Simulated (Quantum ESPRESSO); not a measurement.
# SrCaTe2 (invented, CuAu-ordered zincblende type): band edges, effective masses and transport

Aim: where do the bands of SrCaTe2 (invented, CuAu-ordered zincblende type) have their extrema, how heavy are electrons and holes, and what Seebeck coefficient follows?

Calculated with Quantum ESPRESSO 7.5; DFT PBE, scalar-relativistic, plane waves, SG15 norm-conserving pseudopotentials.

## 1. Starting point

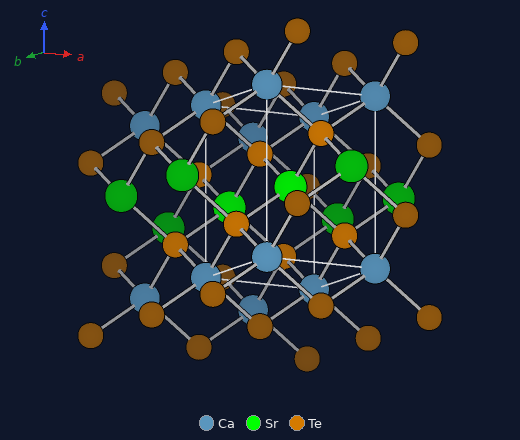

The cell as given, from a free direction (calcium blue, strontium green, tellurium orange). 1×2×1 cells are drawn. Some periodic images of atoms are drawn too.

Coordinates:

```cif
data_structure
_symmetry_space_group_name_H-M 'P-4m2'
_symmetry_Int_Tables_number 115
_cell_length_a 5.3317
_cell_length_b 5.3317
_cell_length_c 7.5402
_cell_angle_alpha 90.000
_cell_angle_beta 90.000
_cell_angle_gamma 90.000
_cell_volume 214.35
loop_
_atom_site_label
_atom_site_type_symbol
_atom_site_symmetry_multiplicity
_atom_site_Wyckoff_symbol
_atom_site_fract_x
_atom_site_fract_y
_atom_site_fract_z
_atom_site_occupancy
Ca1 Ca 1 a 0.00000 0.00000 0.00000 1
Sr1 Sr 1 c 0.50000 0.50000 0.50000 1
Te1 Te 2 g 0.00000 0.50000 0.25000 1
```

## 2. A first look on a coarse mesh

A cheap first run: it tells metal from semiconductor and sets the mesh and the occupations of what follows.

The input, probe.in:

```
 &control
    calculation='scf',
    prefix='x',
    outdir='./tmp',
    pseudo_dir='./pseudo',
    tprnfor=.true.,
    tstress=.true.,
    verbosity='high',
 /
 &system
    ibrav=0,
    nat=4,
    ntyp=3,
    ecutwfc=60.0,
    occupations='smearing',
    smearing='gaussian',
    degauss=0.01,
 /
 &electrons
    conv_thr=1.0d-07,
    mixing_beta=0.7,
    electron_maxstep=100,
 /
ATOMIC_SPECIES
 Ca     40.0780  Ca.upf
 Sr     87.6200  Sr.upf
 Te    127.6000  Te.upf
CELL_PARAMETERS angstrom
     5.331720000    0.000000000    0.000000000
     0.000000000    5.331720000    0.000000000
     0.000000000    0.000000000    7.540190000
ATOMIC_POSITIONS crystal
 Ca     0.000000000   0.000000000   0.000000000
 Sr     0.500000000   0.500000000   0.500000000
 Te     0.000000000   0.500000000   0.250000000
 Te     0.500000000   0.000000000   0.750000000
K_POINTS automatic
 4 4 4 0 0 0
```

Run with:

```bash
> OMP_NUM_THREADS=1 mpirun -n 4 pw.x -nk 4 -in probe.in > probe.out
```

What it wrote:

```text
Program PWSCF v.7.5

     This program is part of the open-source Quantum ESPRESSO suite
     for quantum simulation of materials; please cite
         "P. Giannozzi et al., J. Phys.:Condens. Matter 21 395502 (2009);
         "P. Giannozzi et al., J. Phys.:Condens. Matter 29 465901 (2017);
         "P. Giannozzi et al., J. Chem. Phys. 152 154105 (2020);
     in publications or presentations arising from this work. More details at

     Message from routine setup:
     using ibrav=0 with symmetry is DISCOURAGED, use correct ibrav instead

     G-vector sticks info
     --------------------
     sticks:   dense  smooth     PW     G-vecs:    dense   smooth      PW
     Sum        1941    1941    553                90715    90715   13693

     Using Slab Decomposition

     bravais-lattice index     =            0
     lattice parameter (alat)  =      10.0755  a.u.
     unit-cell volume          =    1446.4837 (a.u.)^3
     number of atoms/cell      =            4
     number of atomic types    =            3
     number of electrons       =        52.00
     number of Kohn-Sham states=           31
     kinetic-energy cutoff     =      60.0000  Ry
     charge density cutoff     =     240.0000  Ry
     scf convergence threshold =      1.0E-07
     mixing beta               =       0.7000
     number of iterations used =            8  plain     mixing
     Exchange-correlation= PBE
                           (   1   4   3   4   0   0   0)

     celldm(1)=  10.075491  celldm(2)=   0.000000  celldm(3)=   0.000000
     celldm(4)=   0.000000  celldm(5)=   0.000000  celldm(6)=   0.000000

     crystal axes: (cart. coord. in units of alat)
               a(1) = (   1.000000   0.000000   0.000000 )
               a(2) = (   0.000000   1.000000   0.000000 )
               a(3) = (   0.000000   0.000000   1.414213 )

     reciprocal axes: (cart. coord. in units 2 pi/alat)
               b(1) = (  1.000000  0.000000  0.000000 )
               b(2) = (  0.000000  1.000000  0.000000 )
               b(3) = (  0.000000  0.000000  0.707107 )

     PseudoPot. # 1 for Ca read from file:
     ./pseudo/Ca.upf
     Pseudo is Norm-conserving, Zval = 10.0
     Using radial grid of  602 points,  6 beta functions with:
                l(1) =   0
                l(2) =   0
                l(3) =   1
                l(4) =   1
                l(5) =   2
                l(6) =   2

     PseudoPot. # 2 for Sr read from file:
     ./pseudo/Sr.upf
     Pseudo is Norm-conserving, Zval = 10.0
     Using radial grid of  602 points,  6 beta functions with:
                l(1) =   0
                l(2) =   0
                l(3) =   1
                l(4) =   1
                l(5) =   2
                l(6) =   2

     PseudoPot. # 3 for Te read from file:
     ./pseudo/Te.upf
     Pseudo is Norm-conserving, Zval = 16.0
     Using radial grid of  602 points,  6 beta functions with:
                l(1) =   0
                l(2) =   0
                l(3) =   1
                l(4) =   1
                l(5) =   2
                l(6) =   2

     atomic species   valence    mass     pseudopotential
     Ca               10.00    40.07800     Ca( 1.00)
     Sr               10.00    87.62000     Sr( 1.00)
     Te               16.00   127.60000     Te( 1.00)

      8 Sym. Ops. (no inversion) found

                                    s                        frac. trans.

      isym =  1     identity

 cryst.   s( 1) = (     1          0          0      )
                  (     0          1          0      )
                  (     0          0          1      )

 cart.    s( 1) = (  1.0000000  0.0000000  0.0000000 )
                  (  0.0000000  1.0000000  0.0000000 )
                  (  0.0000000  0.0000000  1.0000000 )

      isym =  2     180 deg rotation - cart. axis [0,0,1]

 cryst.   s( 2) = (    -1          0          0      )
                  (     0         -1          0      )
                  (     0          0          1      )

 cart.    s( 2) = ( -1.0000000  0.0000000  0.0000000 )
                  (  0.0000000 -1.0000000  0.0000000 )
                  (  0.0000000  0.0000000  1.0000000 )

      isym =  3     180 deg rotation - cart. axis [1,1,0]

 cryst.   s( 3) = (     0          1          0      )
                  (     1          0          0      )
                  (     0          0         -1      )

 cart.    s( 3) = (  0.0000000  1.0000000  0.0000000 )
                  (  1.0000000  0.0000000  0.0000000 )
                  (  0.0000000  0.0000000 -1.0000000 )

      isym =  4     180 deg rotation - cart. axis [1,-1,0]

 cryst.   s( 4) = (     0         -1          0      )
                  (    -1          0          0      )
                  (     0          0         -1      )

 cart.    s( 4) = (  0.0000000 -1.0000000  0.0000000 )
                  ( -1.0000000  0.0000000  0.0000000 )
                  (  0.0000000  0.0000000 -1.0000000 )

      isym =  5     inv. 180 deg rotation - cart. axis [0,1,0]

 cryst.   s( 5) = (     1          0          0      )
[...]
cart.    s( 5) = (  1.0000000  0.0000000  0.0000000 )
[...]
isym =  6     inv. 180 deg rotation - cart. axis [1,0,0]

 cryst.   s( 6) = (    -1          0          0      )
[...]
cart.    s( 6) = ( -1.0000000  0.0000000  0.0000000 )
[...]
isym =  7     inv.  90 deg rotation - cart. axis [0,0,-1]

 cryst.   s( 7) = (     0          1          0      )
                  (    -1          0          0      )
                  (     0          0         -1      )

 cart.    s( 7) = (  0.0000000 -1.0000000  0.0000000 )
                  (  1.0000000  0.0000000  0.0000000 )
                  (  0.0000000  0.0000000 -1.0000000 )

      isym =  8     inv.  90 deg rotation - cart. axis [0,0,1]

 cryst.   s( 8) = (     0         -1          0      )
                  (     1          0          0      )
                  (     0          0         -1      )

 cart.    s( 8) = (  0.0000000  1.0000000  0.0000000 )
                  ( -1.0000000  0.0000000  0.0000000 )
                  (  0.0000000  0.0000000 -1.0000000 )

   Cartesian axes

     site n.     atom                  positions (alat units)
         1        Ca     tau(   1) = (   0.0000000   0.0000000   0.0000000  )
         2        Sr     tau(   2) = (   0.5000000   0.5000000   0.7071067  )
         3        Te     tau(   3) = (   0.0000000   0.5000000   0.3535534  )
         4        Te     tau(   4) = (   0.5000000   0.0000000   1.0606601  )

   Crystallographic axes

[...]
k = 0.0000-0.5000-0.3536 ( 11248 PWs)   bands (ev):

[...]
occupation numbers
[...]
k = 0.2500 0.2500 0.0000 ( 11374 PWs)   bands (ev):

[...]
occupation numbers
[...]
k = 0.2500 0.2500 0.1768 ( 11330 PWs)   bands (ev):

[...]
occupation numbers
[...]
k = 0.2500 0.2500-0.3536 ( 11364 PWs)   bands (ev):

[...]
occupation numbers
[...]
k = 0.2500-0.5000 0.0000 ( 11312 PWs)   bands (ev):

[...]
occupation numbers
[...]
k = 0.2500-0.5000 0.1768 ( 11348 PWs)   bands (ev):

[...]
occupation numbers
[...]
k = 0.2500-0.5000-0.3536 ( 11364 PWs)   bands (ev):

[...]
2.4703   2.4823   6.1779   6.1902   6.7122   6.7159   6.8292

     occupation numbers
[...]
1.0000   1.0000   0.0000   0.0000   0.0000   0.0000   0.0000

          k =-0.5000-0.5000 0.0000 ( 11316 PWs)   bands (ev):

[...]
2.4448   2.5459   5.6276   5.6276   6.3747   6.4868   7.1000

     occupation numbers
[...]
1.0000   1.0000   0.0000   0.0000   0.0000   0.0000   0.0000

          k =-0.5000-0.5000 0.1768 ( 11352 PWs)   bands (ev):

[...]
2.4244   2.4244   5.7125   5.7125   6.4833   6.5803   6.9806

     occupation numbers
[...]
1.0000   1.0000   1.0000   1.0000   1.0000   1.0000   1.0000   1.0000
     1.0000   1.0000   1.0000   1.0000   1.0000   1.0000   1.0000   1.0000
     1.0000   1.0000   0.0000   0.0000   0.0000   0.0000   0.0000

          k =-0.5000-0.5000-0.3536 ( 11360 PWs)   bands (ev):

   -38.0949 -31.8422 -31.7817 -31.7817 -31.7816 -31.7814 -31.7702 -31.7699
   -31.7699 -31.7650 -31.7650 -31.7453 -19.0571 -19.0547 -19.0547 -13.8264
   -13.8264 -13.8048  -5.9424  -5.9424   1.7402   1.8892   1.8992   2.0958
     2.4045   2.4045   5.7980   5.7981   6.5899   6.6732   6.9074

     occupation numbers
     1.0000   1.0000   1.0000   1.0000   1.0000   1.0000   1.0000   1.0000
     1.0000   1.0000   1.0000   1.0000   1.0000   1.0000   1.0000   1.0000
     1.0000   1.0000   1.0000   1.0000   1.0000   1.0000   1.0000   1.0000
     1.0000   1.0000   0.0000   0.0000   0.0000   0.0000   0.0000

     the Fermi energy is     4.0344 ev

!    total energy              =    -485.98975803 Ry
     estimated scf accuracy    <       0.00000006 Ry
     smearing contrib. (-TS)   =      -0.00000000 Ry
     internal energy E=F+TS    =    -485.98975803 Ry

     The total energy is F=E-TS. E is the sum of the following terms:
     one-electron contribution =    -331.27044298 Ry
     hartree contribution      =     166.27245730 Ry
     xc contribution           =     -55.87220833 Ry
     ewald contribution        =    -265.11956402 Ry

     convergence has been achieved in   7 iterations

     Forces acting on atoms (cartesian axes, Ry/au):

     atom    1 type  1   force =     0.00000000    0.00000000    0.00000000
     atom    2 type  2   force =     0.00000000    0.00000000    0.00000000
     atom    3 type  3   force =     0.00000000    0.00000000   -0.01674104
     atom    4 type  3   force =     0.00000000    0.00000000    0.01674104
     The non-local contrib.  to forces
     atom    1 type  1   force =     0.00000000    0.00000000    0.00000000
     atom    2 type  2   force =     0.00000000    0.00000000    0.00000000
     atom    3 type  3   force =     0.00000000    0.00000000   -0.02227315
     atom    4 type  3   force =     0.00000000    0.00000000    0.02227315
     The ionic contribution  to forces
     atom    1 type  1   force =     0.00000000    0.00000000    0.00000000
     atom    2 type  2   force =    -0.00000000   -0.00000000    0.00000000
     atom    3 type  3   force =    -0.00000000   -0.00000000    0.00000000
     atom    4 type  3   force =    -0.00000000    0.00000000    0.00000000
     The local contribution  to forces
     atom    1 type  1   force =     0.00000000   -0.00000000    0.00000000
     atom    2 type  2   force =     0.00000000    0.00000000   -0.00000000
     atom    3 type  3   force =     0.00000000    0.00000000    0.00535943
     atom    4 type  3   force =     0.00000000   -0.00000000   -0.00535943
     The core correction contribution to forces
[...]
The Hubbard contrib.    to forces
     atom    1 type  1   force =     0.00000000    0.00000000    0.00000000
     atom    2 type  2   force =     0.00000000    0.00000000    0.00000000
     atom    3 type  3   force =     0.00000000    0.00000000    0.00000000
     atom    4 type  3   force =     0.00000000    0.00000000    0.00000000
     The SCF correction term to forces
     atom    1 type  1   force =     0.00000000   -0.00000000    0.00000000
     atom    2 type  2   force =    -0.00000000    0.00000000    0.00000000
     atom    3 type  3   force =     0.00000000   -0.00000000    0.00017268
     atom    4 type  3   force =    -0.00000000   -0.00000000   -0.00017268

     Total force =     0.023675     Total SCF correction =     0.000244

     Computing stress (Cartesian axis) and pressure

          total   stress  (Ry/bohr**3)                   (kbar)     P=      -18.60
  -0.00012609  -0.00000000   0.00000000          -18.55       -0.00        0.00
  -0.00000000  -0.00012609   0.00000000           -0.00      -18.55        0.00
   0.00000000   0.00000000  -0.00012710            0.00        0.00      -18.70

     kinetic stress (kbar)  14890.39     -0.00      0.00
                               -0.00  14890.39      0.00
                                0.00      0.00  14890.12

     local   stress (kbar)  -4819.56      0.00     -0.00
                                0.00  -4819.56      0.00
                               -0.00      0.00  -4818.78

     nonloc. stress (kbar)  -4949.18      0.00      0.00
                                0.00  -4949.18      0.00
                                0.00      0.00  -4949.29

     hartree stress (kbar)   5636.74     -0.00     -0.00
                               -0.00   5636.74     -0.00
                               -0.00     -0.00   5636.17

     exc-cor stress (kbar)  -1789.51      0.00     -0.00
                                0.00  -1789.51      0.00
                               -0.00      0.00  -1789.51

     corecor stress (kbar)      0.00      0.00      0.00
                                0.00      0.00      0.00
                                0.00      0.00      0.00

     ewald   stress (kbar)  -8987.41      0.00      0.00
                                0.00  -8987.41      0.00
                                0.00      0.00  -8987.41

     hubbard stress (kbar)      0.00      0.00      0.00
                                0.00      0.00      0.00
                                0.00      0.00      0.00

     DFT-D   stress (kbar)      0.00      0.00      0.00
[...]
XDM     stress (kbar)      0.00      0.00      0.00
[...]
dft-nl  stress (kbar)      0.00      0.00      0.00
                                0.00      0.00      0.00
                                0.00      0.00      0.00

     TS-vdW  stress (kbar)      0.00      0.00      0.00
                                0.00      0.00      0.00
                                0.00      0.00      0.00

     MDB     stress (kbar)      0.00      0.00      0.00
                                0.00      0.00      0.00
                                0.00      0.00      0.00

     3D-RISM stress (kbar)      0.00      0.00      0.00
                                0.00      0.00      0.00
                                0.00      0.00      0.00

     Writing all to output data dir ./tmp/x.save/ :
     XML data file, charge density, pseudopotentials, collected wavefunctions

   JOB DONE.
```

Run time: 19 s. Hardware: 4 MPI ranks of AMD EPYC 9R14 (Zen 4), shared host; peak memory 0.16 GiB.

A gap read on the k-mesh alone can miss the band edges.

Numbers from this step:

- free energy: -6612.2275 eV
- energy per atom: -1653.0569 eV
- volume per atom: 53.59 Å³
- pressure: -1.86 GPa
- gap on the ground-state mesh: 2.575 eV

Force by atom:

| atom | x (eV/Å) | y (eV/Å) | z (eV/Å) | size |
| --- | --- | --- | --- | --- |
| Ca1 | 0.000 | 0.000 | 0.000 | 0.000 |
| Sr2 | 0.000 | 0.000 | 0.000 | 0.000 |
| Te3 | 0.000 | 0.000 | -0.430 | 0.430 |
| Te4 | 0.000 | 0.000 | 0.430 | 0.430 |

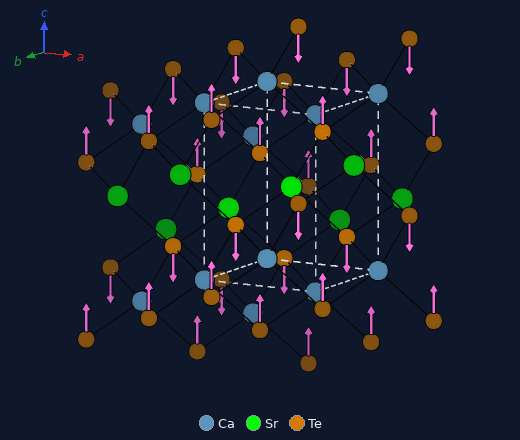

Force as arrows, the longest 0.430 eV/Å. 1×2×1 cells are drawn. Some periodic images of atoms are drawn too.

The cell starts stretched (-1.9 GPa), and the mesh shows a gap of 2.57 eV.

[end of part 1 of 6]

[Launcher and loader lines and one remark on files are left out of these logs.]

[Logs are printed without paths, hosts, clocks, repeated set-up lines and the standing remarks that a program may print on its own settings, such as how far it seeks lower states.]

[Hosts, paths, dates, database ids (printed as entryN), source tags and the programs' standing remarks are cut or masked in the printed files.]
